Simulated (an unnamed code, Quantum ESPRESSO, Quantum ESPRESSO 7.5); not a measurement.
**1T-TaSSe, 1 layer: response to a perpendicular field**

How does 1T-TaSSe, 1 layer respond to a gate-like field without added charge?

Main program and level: Quantum ESPRESSO 7.5; plane-wave DFT, PBE, GBRV ultrasoft pseudopotentials (geometry and cross-check by the unnamed code with PAW datasets; geometry under PBE).

## 1. The structure

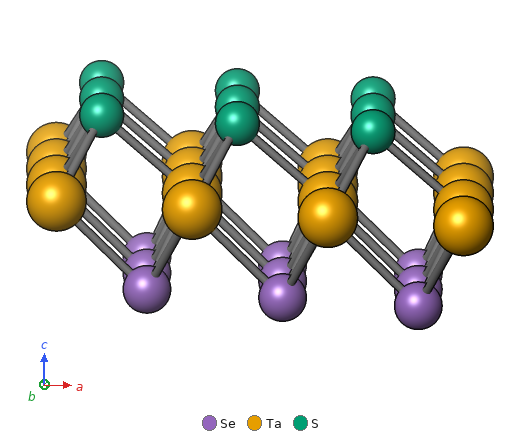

The starting structure, seen nearly edge on (selenium purple, tantalum orange, sulfur teal). 3×3×1 cells are drawn. Some periodic images of atoms are drawn too.

The cell holds 3 atoms: 1 Se, 1 Ta and 1 S. Its edges and angles: a = 3.405 Å, b = 3.405 Å, c = 20.625 Å, α = 90.0°, β = 90.0°, γ = 120.0°. It derives from TaSSe. Vacuum lies along c.

This sheet is a model structure: its symmetry is held, and its stability is not tested here.

This run has no spin polarisation although its electron count is odd. A spin-polarised state was not tried and may lie lower.

## 2. Relaxation with the unnamed code

A relaxation in the unnamed code fixes the structure of this slab for the runs on it.

Contents of input.yaml:

```yaml
crystal:
  lattice:
    - [3.405, 0.0, 0.0]
    - [-1.7025, 2.9488164999, 0.0]
    - [0.0, 0.0, 20.6245384144]
  atoms:
    - { symbol: Se, position: [0.6666666667, 0.3333333333, 0.4121304356] }
    - { symbol: Ta, position: [0.0, 0.0, 0.5053675747] }
    - { symbol: S, position: [0.3333333333, 0.6666666667, 0.5878695644] }
kpoints:
  mp_grid: { grid: [12, 12, 1] }
hamiltonian:
  xc: pbe
scf:
  occupations: { method: fermi_dirac, width: 0.05 }
  convergence: { dr2_threshold: 1.0e-08 }
efield:
  axis: 3
  dipole_correction: true
  ramp_position: 0.97
  ramp_width: 0.04
relax:
  f_tol: 0.01
  cell: { fix: [c, alpha, beta] }
output:
  write_potential: true
  write_density: true
  volumetric_format: npy
```

Command:

```sh
dft run input.yaml --threads 4 --pin off --max-ram 8192MiB --backend cpu --events-out ev --progress --plain --runs-dir out
```

Numbers of over 12 decimals in the logs are rounded to 6 here.

The program printed:

```text
Warning: relax.cell: scf.convergence.dr2_threshold = 1e-8 eV is looser than the 3e-10 eV advised for a relaxation that steers and ends on the stress (1e-10 eV for each atom of the cell: 3). What an SCF threshold leaves in a stress goes as its square root, and in the free energy as the threshold itself, and one threshold admits the most on a small cell: [figures from the program's tests cut] Set scf.convergence.dr2_threshold to 3e-10 eV or tighter. The threshold is an SCF's pass mark: one that does not reach it within its budget of iterations ends unconverged, or closes short of it on a stop that the run arms, and scf.convergence.dr2_threshold's page says what that costs each kind of run
Engine: dft, aarch64-unknown-linux-gnu
Pseudopotentials: kind: paw
Pseudopotential: Se, paw, valence charge 16, recommended cutoff 420 eV (normal), Se.paw
Pseudopotential: Ta, paw, valence charge 13, recommended cutoff 420 eV (normal), Ta.paw
Pseudopotential: S, paw, valence charge 6, recommended cutoff 420 eV (normal), S.paw
Functional definition: PBE
  parameter kappa = 0.804
  parameter beta = 0.066725
  exchange = pbe_x(kappa = kappa, mu = beta*pi^2/3)
  correlation = pbe_c(beta = beta)
Crystal: 3 atoms, lattice volume = 207.085 Å³
Basis set: ecut = 420 eV, 4077 PW (Γ), exchange–correlation on 48×48×288 points (8 copies of the dense FFT grid, shifted against one another)
Bands: 22, of which v1, the nominal top of the filled ones, is band 18 counted from 1 (17 counted from 0)
Symmetry: 6 space group operations
Space group: P3m1 (ITA 156), of the structure as read, at distance tolerance 5.9e-5 Å
k-points: 19 of 144 (time reversal used)
Non-local potential: Se, projectors of the file, l = 0: 2, l = 1: 2, l = 2: 3, l = 3: 1
Non-local potential: Ta, projectors of the file, l = 0: 3, l = 1: 2, l = 2: 2, l = 3: 1
Non-local potential: S, projectors of the file, l = 0: 2, l = 1: 2, l = 2: 2
PAW form: soft (Blöchl's): semilocal exchange-correlation on the pseudo side does not see the compensation charge
PAW one-centre angular grid: Se, 590 points (default); XC on 64 Gauss nodes
PAW one-centre angular grid: Ta, 590 points (default); XC on 64 Gauss nodes
PAW one-centre angular grid: S, 110 points (default); XC on 64 Gauss nodes
Initial density: superposition of atomic densities (neutral atoms: chi_scale 0, normalization atom), corrected by the library's trained network
Initial wavefunctions: pseudopotential atomic-orbital guess
Functional: x = pbe(κ = 0.804, μ = 0.219515), c = pbe(β = 0.066725)
SCF iter   1: F=—  HF=-16305.602340 eV  |F-HF|=—  |Δ(HF+E_count)|=         —  Δρ=2.72e-3  dr2=1.18e-1  ethr=1.77e-3  p=-0.056 e·Å  D=-4.92e-2 V/Å  ΔV_dip=1.01 eV  dr2_dipole=2.70e-2  V_vac-E_F(+/−)=5.58/4.57 eV  ⟨swp⟩=8.4  Hψ=2201  notcnv=0
efield: sawtooth ramp at fractional position 0.9700 (set: `efield.ramp_position`, or a place that a band, a saddle search or an elastic batch's reference lends), width 0.0400; the density the first Hamiltonian is built on has a dipole p = -0.056 e·Å; the dipole correction subtracts the counter field D = -4.92e-2 V/Å, which shifts the + side's vacuum level by +1.01 eV against the − side's; the planar-averaged density in the ramp window peaks in size at 2.4e-5 e/Å³
preconditioner: auto → LDOS  [metal: Δε(μ)=0.106 eV  Ē_g=7.776 eV  σ=0.050 eV  W_gap=0.43  n_scr=12 (ndim 8)  ℏωp=10.6 eV  f_vac=0.655  D(μ)=2.47/eV (n_scr^D=8)  β→1.0]
SCF iter   2: F=—  HF=-16305.596010 eV  |F-HF|=—  |Δ(HF+E_count)|=   6.33e-3  Δρ=1.48e-3  dr2=1.06e-2  ethr=3.36e-4  p=-0.039 e·Å  D=-3.42e-2 V/Å  ΔV_dip=0.71 eV  dr2_dipole=5.69e-5  V_vac-E_F(+/−)=5.43/4.72 eV  ⟨swp⟩=2.1  Hψ=685  notcnv=0
SCF iter   3: F=—  HF=-16305.595157 eV  |F-HF|=—  |Δ(HF+E_count)|=   8.53e-4  Δρ=3.57e-4  dr2=1.97e-3  ethr=3.04e-5  p=-0.037 e·Å  D=-3.23e-2 V/Å  ΔV_dip=0.67 eV  dr2_dipole=5.90e-4  V_vac-E_F(+/−)=5.38/4.71 eV  ⟨swp⟩=2.0  Hψ=630  notcnv=0
SCF iter   4: F=—  HF=-16305.595036 eV  |F-HF|=—  |Δ(HF+E_count)|=   1.21e-4  Δρ=1.22e-4  dr2=1.72e-4  ethr=5.63e-6  p=-0.034 e·Å  D=-2.98e-2 V/Å  ΔV_dip=0.62 eV  dr2_dipole=5.41e-5  V_vac-E_F(+/−)=5.36/4.74 eV  ⟨swp⟩=2.0  Hψ=479  notcnv=0
SCF iter   5: F=—  HF=-16305.595030 eV  |F-HF|=—  |Δ(HF+E_count)|=   5.79e-6  Δρ=3.57e-5  dr2=1.22e-5  ethr=4.92e-7  p=-0.033 e·Å  D=-2.89e-2 V/Å  ΔV_dip=0.60 eV  dr2_dipole=4.08e-6  V_vac-E_F(+/−)=5.34/4.75 eV  ⟨swp⟩=2.1  Hψ=565  notcnv=0
SCF iter   6: F=—  HF=-16305.594982 eV  |F-HF|=—  |Δ(HF+E_count)|=   4.82e-5  Δρ=1.27e-5  dr2=6.75e-7  ethr=3.50e-8  p=-0.033 e·Å  D=-2.85e-2 V/Å  ΔV_dip=0.59 eV  dr2_dipole=5.63e-8  V_vac-E_F(+/−)=5.34/4.75 eV  ⟨swp⟩=2.1  Hψ=542  notcnv=0
SCF iter   7: F=—  HF=-16305.594970 eV  |F-HF|=—  |Δ(HF+E_count)|=   1.26e-5  Δρ=3.88e-6  dr2=5.98e-8  ethr=1.93e-9  p=-0.033 e·Å  D=-2.84e-2 V/Å  ΔV_dip=0.59 eV  dr2_dipole=7.96e-9  V_vac-E_F(+/−)=5.34/4.75 eV  ⟨swp⟩=2.1  Hψ=625  notcnv=0
SCF iter   8: F=-16305.594970 eV  HF=-16305.594970 eV  |F-HF|=1.72e-8  |Δ(HF+E_count)|=   1.14e-7  Δρ=1.18e-6  dr2=4.43e-9  ethr=2.86e-11  p=-0.032 e·Å  D=-2.84e-2 V/Å  ΔV_dip=0.59 eV  dr2_dipole=7.40e-11  V_vac-E_F(+/−)=5.34/4.75 eV  ⟨swp⟩=10.0  Hψ=2848  notcnv=0
SCF 1 converged in 8 iterations: F = -16305.594970 eV  dr2 = 4.43e-9
  greatest PAW one-centre occupation: 1.000 electrons in one spin orbital (limit 2), on the Se atom at site 0 (counted from 0), in its partial waves of l = 2
relax step   1: F+E_penalty+E_count = -16305.59496986 eV  Δ(F+E_penalty+E_count) = +0.000e0 eV  max|allowed force component| = 2.370e0 eV/Å  Δτ_max = 0.0000 Å  P = -3.594 GPa  Ω = 207.085 Å³  fix = [c, alpha, beta]  reactions: c -6.641 GPa  (8 SCF iters, accepted)
Crystal: 3 atoms, lattice volume = 205.535 Å³
Basis set: ecut = 420 eV, 4041 PW (Γ), exchange–correlation on 48×48×288 points (8 copies of the dense FFT grid, shifted against one another)
Initial density: handed on by an earlier stage of this run
Initial wavefunctions: those handed on with the density
iter 1 solved again at ethr=8.00e-4 eV; its pass at ethr=3.10e-3 eV (dr2=2.80e-1 eV) is discarded
SCF iter   1: F=—  HF=-16306.161032 eV  |F-HF|=—  |Δ(HF+E_count)|=         —  Δρ=6.93e-3  dr2=2.88e-1  ethr=8.00e-4  p=-0.032 e·Å  D=-2.84e-2 V/Å  ΔV_dip=0.59 eV  dr2_dipole=1.60e-7  V_vac-E_F(+/−)=5.36/4.77 eV  ⟨swp⟩=1.2  Hψ=2576  notcnv=0
[...]
SCF iter   3: F=—  HF=-16306.136621 eV  |F-HF|=—  |Δ(HF+E_count)|=   5.19e-4  Δρ=1.37e-4  dr2=1.23e-4  ethr=1.03e-5  p=-0.024 e·Å  D=-2.00e-2 V/Å  ΔV_dip=0.41 eV  dr2_dipole=1.05e-5  V_vac-E_F(+/−)=5.00/4.59 eV  ⟨swp⟩=2.0  Hψ=585  notcnv=0
SCF iter   4: F=—  HF=-16306.136630 eV  |F-HF|=—  |Δ(HF+E_count)|=   9.09e-6  Δρ=3.91e-5  dr2=3.14e-6  ethr=3.50e-7  p=-0.023 e·Å  D=-1.97e-2 V/Å  ΔV_dip=0.41 eV  dr2_dipole=1.23e-7  V_vac-E_F(+/−)=5.01/4.60 eV  ⟨swp⟩=2.0  Hψ=635  notcnv=0
SCF iter   5: F=—  HF=-16306.136613 eV  |F-HF|=—  |Δ(HF+E_count)|=   1.70e-5  Δρ=1.18e-5  dr2=3.49e-7  ethr=8.96e-9  p=-0.023 e·Å  D=-1.97e-2 V/Å  ΔV_dip=0.41 eV  dr2_dipole=1.25e-8  V_vac-E_F(+/−)=5.01/4.60 eV  ⟨swp⟩=2.2  Hψ=751  notcnv=0
SCF iter   6: F=—  HF=-16306.136613 eV  |F-HF|=—  |Δ(HF+E_count)|=   5.42e-8  Δρ=3.04e-6  dr2=1.96e-8  ethr=9.96e-10  p=-0.023 e·Å  D=-1.97e-2 V/Å  ΔV_dip=0.41 eV  dr2_dipole=1.93e-10  V_vac-E_F(+/−)=5.01/4.60 eV  ⟨swp⟩=2.0  Hψ=734  notcnv=0
SCF iter   7: F=-16306.136613 eV  HF=-16306.136613 eV  |F-HF|=1.16e-8  |Δ(HF+E_count)|=   1.68e-8  Δρ=1.02e-6  dr2=2.40e-9  ethr=2.86e-11  p=-0.023 e·Å  D=-1.97e-2 V/Å  ΔV_dip=0.41 eV  dr2_dipole=1.58e-10  V_vac-E_F(+/−)=5.01/4.60 eV  ⟨swp⟩=9.9  Hψ=2796  notcnv=0
SCF 3 converged in 7 iterations: F = -16306.136613 eV  dr2 = 2.40e-9
relax step   3: F+E_penalty+E_count = -16306.13661330 eV  Δ(F+E_penalty+E_count) = -1.852e-2 eV  max|allowed force component| = 5.495e-2 eV/Å  Δτ_max = 0.0457 Å  P = -0.054 GPa  Ω = 212.932 Å³  energy of the carried Pulay correction = -2.378e-4 eV  fix = [c, alpha, beta]  reactions: c +0.084 GPa  (7 SCF iters, accepted)
[...]
relax step   4: F+E_penalty+E_count = -16306.13746059 eV  Δ(F+E_penalty+E_count) = -8.473e-4 eV  max|allowed force component| = 2.112e-3 eV/Å  Δτ_max = 0.0075 Å  P = -0.011 GPa  Ω = 211.686 Å³  energy of the carried Pulay correction = -1.877e-4 eV  fix = [c, alpha, beta]  reactions: c -0.006 GPa  (5 SCF iters, accepted)
Initial wavefunctions: pseudopotential atomic-orbital guess (no wavefunctions were taken with the density)
iter 1 solved again at ethr=1.11e-7 eV; its pass at ethr=3.10e-3 eV (dr2=3.87e-5 eV) is discarded
SCF iter   1: F=—  HF=-16306.132957 eV  |F-HF|=—  |Δ(HF+E_count)|=         —  Δρ=2.09e-4  dr2=2.13e-6  ethr=1.11e-7  p=-0.023 e·Å  D=-1.98e-2 V/Å  ΔV_dip=0.41 eV  dr2_dipole=1.35e-8  V_vac-E_F(+/−)=5.01/4.60 eV  ⟨swp⟩=4.2  Hψ=3565  notcnv=0
efield: sawtooth ramp at fractional position 0.9700 (set: `efield.ramp_position`, or a place that a band, a saddle search or an elastic batch's reference lends), width 0.0400; the density the first Hamiltonian is built on has a dipole p = -0.023 e·Å; the dipole correction subtracts the counter field D = -1.98e-2 V/Å, which shifts the + side's vacuum level by +0.41 eV against the − side's; the planar-averaged density in the ramp window peaks in size at 1.0e-5 e/Å³
preconditioner: auto → LDOS  [metal: Δε(μ)=0.084 eV  Ē_g=8.379 eV  σ=0.050 eV  W_gap=0.36  n_scr=12 (ndim 8)  ℏωp=10.5 eV  f_vac=0.678  D(μ)=1.69/eV (n_scr^D=6)  β→1.0]
SCF iter   2: F=—  HF=-16306.137695 eV  |F-HF|=—  |Δ(HF+E_count)|=   4.74e-3  Δρ=5.18e-6  dr2=2.13e-7  ethr=6.09e-9  p=-0.023 e·Å  D=-1.97e-2 V/Å  ΔV_dip=0.41 eV  dr2_dipole=1.49e-8  V_vac-E_F(+/−)=5.01/4.60 eV  ⟨swp⟩=3.3  Hψ=742  notcnv=0
SCF iter   3: F=—  HF=-16306.137692 eV  |F-HF|=—  |Δ(HF+E_count)|=   2.29e-6  Δρ=2.56e-6  dr2=1.53e-8  ethr=6.10e-10  p=-0.023 e·Å  D=-1.98e-2 V/Å  ΔV_dip=0.41 eV  dr2_dipole=8.71e-10  V_vac-E_F(+/−)=5.01/4.60 eV  ⟨swp⟩=2.2  Hψ=720  notcnv=0
SCF iter   4: F=-16306.137694 eV  HF=-16306.137694 eV  |F-HF|=4.20e-8  |Δ(HF+E_count)|=   2.15e-6  Δρ=1.25e-6  dr2=7.40e-9  ethr=2.86e-11  p=-0.023 e·Å  D=-1.98e-2 V/Å  ΔV_dip=0.41 eV  dr2_dipole=4.27e-10  V_vac-E_F(+/−)=5.01/4.60 eV  ⟨swp⟩=12.8  Hψ=3296  notcnv=0
SCF 5 converged in 4 iterations: F = -16306.137694 eV  dr2 = 7.40e-9
relax step   5: F+E_penalty+E_count = -16306.13769444 eV  Δ(F+E_penalty+E_count) = -2.339e-4 eV  max|allowed force component| = 2.181e-3 eV/Å  Δτ_max = 0.0000 Å  P = -0.008 GPa  Ω = 211.686 Å³  fix = [c, alpha, beta]  reactions: c -0.004 GPa  stress off target by 1.07e-2 GPa on what of the cell is left free  SCF on the basis re-selected at this cell (its energy is not comparable with the rows above)  (4 SCF iters)
basis re-selected at this cell: Δ(F+E_penalty+E_count) = -2.339e-4 eV, ΔP = +0.002 GPa vs the last step (what re-selecting the basis moved, of the pressure what is left beyond the Pulay correction that the steps carried, after the strain that the cell walked since its last selection, with what the two solves' SCF thresholds leave and, on support functions, any second-order correction that the steps lacked; it is no m [...]
WARN: The input density's exchange-correlation potential varies sharply where the density is thin. Do not read a vacuum level from v_tot or v_xc, or from such a field of the output density. On a cell that repeats whose density bears no net charge and no dipole along the vacuum's axis use v_es (v_loc + v_h of the components); under efield.dipole_correction with no amplitude use v_es + v_field, which holds any external [...]
SCF converged after 4 iterations
Free energy (F): -16306.137694 eV
Harris-Foulkes:  -16306.137694 eV  (|F-HF|=4.20e-8)
Internal energy: -16306.123616 eV  (E = F + TS)
E sigma→0 (E₀):  -16306.130655 eV
Entropy (-TS):   -0.014079 eV (-4.693 meV/atom)
Fermi energy:    -0.106262 eV
Dipole field:    D = -0.019784 V/Å  (p = -0.023145 e·Å, saw-weighted, corrected)
Work function:   Φ+ = 5.0070 eV   Φ− = 4.5990 eV
Levels:          The Fermi level and band energies are counted from a zero that moves with the ramp; work functions are not
--- Per-component energies (eV) ---
  E_band       = -931.955365
  E_kinetic    = 590.389554
  E_local      = -25985.656320  (includes V_loc(G=0)·N_el)
  E_nonlocal   = -553.349086
  E_hartree    = 12652.557956
  E_xc         = -419.777100
  E_vxc        = -389.613644  (∫ρ·V_xc dr)
  E_paw        = -10907.942563  (= ΣΔE_a)
  E_vpaw       = 101.305150  (= ΣTr[D̂ρ^β])
  E_aug_tail   = -0.000423  (compensation charges beyond the density's cutoff)
  E_efield     = 0.000229  (sawtooth field / dipole correction)
  E_vefield    = -0.142757  (∫n·V_field dr)
  E_ewald      = 8317.654138
  E_smearing   = -0.014079  (= −TS)
  E_closure    = 0.000000  (closes the sum)
  Σ components = -16306.137694   (vs F -16306.137694, Δ=0.00e0)
--- Forces (eV/Å), atoms counted from 1 ---
  atom   1  Se     0.00000000     0.00000000     0.00217122
  atom   2  Ta     0.00000000    -0.00000000    -0.00113468
  atom   3  S      0.00000000    -0.00000000    -0.00106559
  max |Σ_I F_I| component: 2.91e-5 eV/Å
--- Stress (GPa, compression-positive) ---
       -0.010653       0.000000       0.000000
        0.000000      -0.010653      -0.000000
        0.000000      -0.000000      -0.004049
  P = ⅓ Tr σ = -0.0085 GPa (-0.085 kbar)
--- Band table (eV; the first three rows and the last of 19) ---
  k-point 0: bands = [... 14 lower, -2.7223, -0.5155, -0.5155, -0.0190, -0.0190, 0.2056, 3.7647, 3.7889]
  k-point 1: bands = [... 14 lower, -2.4603, -1.4067, -0.9851, 0.0107, 0.4667, 0.5851, 3.3691, 3.7454]
  k-point 2: bands = [... 14 lower, -2.7789, -2.1352, -1.5074, -0.2354, 1.0012, 1.0290, 2.9663, 3.7150]
  k-point 18: bands = [... 14 lower, -3.6472, -3.5764, -3.5446, 1.1534, 1.3304, 1.3714, 3.9157, 4.0775]
--- Relaxed structure (4 steps of the walk, 4 accepted, 1 SCFs on fresh bases) ---
  F+E_penalty+E_count = -16306.13769444 eV   max|allowed force component| = 2.181e-3 eV/Å   (the final SCF, on the basis selected at the relaxed cell)
  cell:  # Å, volume = 211.6859 Å³
    - [3.442615, 0.0, 0]
    - [-1.721308, 2.981392, 0]
    - [0, 0, 20.6245384144]
  atoms:
    - { symbol: Se, position: [0.666667, 0.333333, 0.423086] }
    - { symbol: Ta, position: [-1.7917394323492914e-19, 0, 0.505137] }
    - { symbol: S, position: [0.333333, 0.666667, 0.577145] }
```

The job ended after 13 s (4 threads of Arm Neoverse V1, shared host; peak memory 0.53 GiB).

Relaxation path:

```csv
step,energy less that of the first step (eV),largest force component (eV/Å),pressure (GPa),volume (Å³)
1,0.0000,2.3703,-3.59,207.09
2,-0.5231,0.3539,0.27,205.54
3,-0.5416,0.0550,-0.05,212.93
4,-0.5425,0.0021,-0.01,211.69
5*,-0.5427,0.0022,-0.01,211.69
```

Relaxation steps marked * repeat the geometry before them on a plane-wave basis chosen anew for their cell, so energy and pressure can jump there.

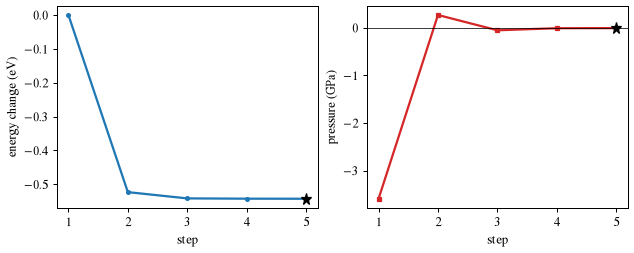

Energy and pressure along the relaxation. Stars mark steps on a basis chosen anew.

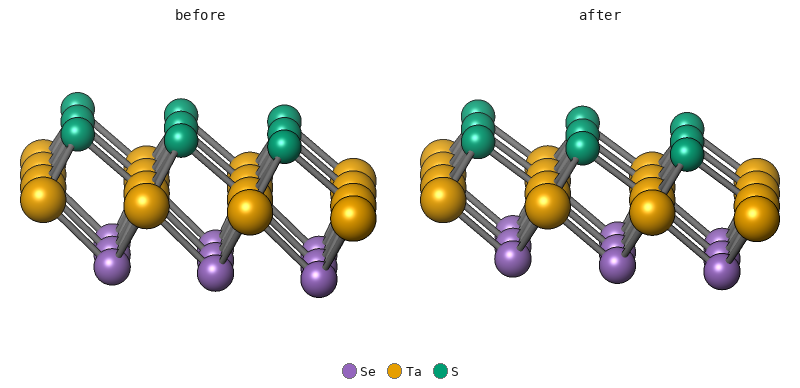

Before and after, at one scale.

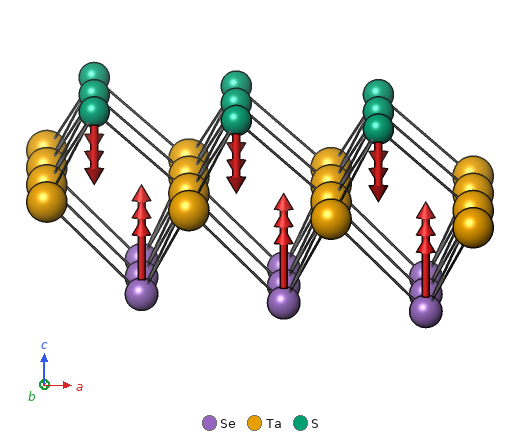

Displacements in the relaxation, exaggerated, measured against the changing cell; the longest in the cell stands for 0.23 Å. 3×3×1 cells are drawn. Some periodic images of atoms are drawn too.

```csv
cell as run,before,after,change
a (Å),3.405,3.443,+1.1 %
b (Å),3.405,3.443,+1.1 %
```

The atoms that moved most (Å, along periodic axes as changes of fractional coordinates times the final cell, across vacuum about the mean position):

| atom | dx | dy | dz | length |
| --- | --- | --- | --- | --- |
| Se1 | 0.000 | 0.000 | 0.226 | 0.226 |
| S3 | 0.000 | 0.000 | -0.221 | 0.221 |

Final coordinates:

```xyz
3
Lattice="3.4426 0.0000 0.0000 -1.7213 2.9814 0.0000 0.0000 0.0000 20.6245" Properties=species:S:1:pos:R:3
Se    1.7213    0.9938    8.7259
Ta    0.0000    0.0000   10.4182
S     0.0000    1.9876   11.9033
```

This step gave:

- free energy: -16306.1377 eV
- energy at zero smearing: -16306.1307 eV
- smearing term TS: 0.01408 eV
- Fermi energy: -0.1063 eV
- symmetry operations: 6
- work function of the upper face: 5.007 eV
- work function of the lower face: 4.599 eV
- dipole along the normal: -0.02314 e·Å

[end of part 1 of 6]

[Logs are printed without paths, hosts, clocks, repeated set-up lines and the standing remarks that a program may print on its own settings, such as how far it seeks lower states.]

[Hosts, paths, dates, database ids (printed as entryN), source tags and the programs' standing remarks are cut or masked in the printed files.]

[Maps of the electrostatic potential energy from the unnamed code leave out the sawtooth potential of an applied field or a dipole correction, so their vacuum need not be flat; planar profiles and work functions include it.]
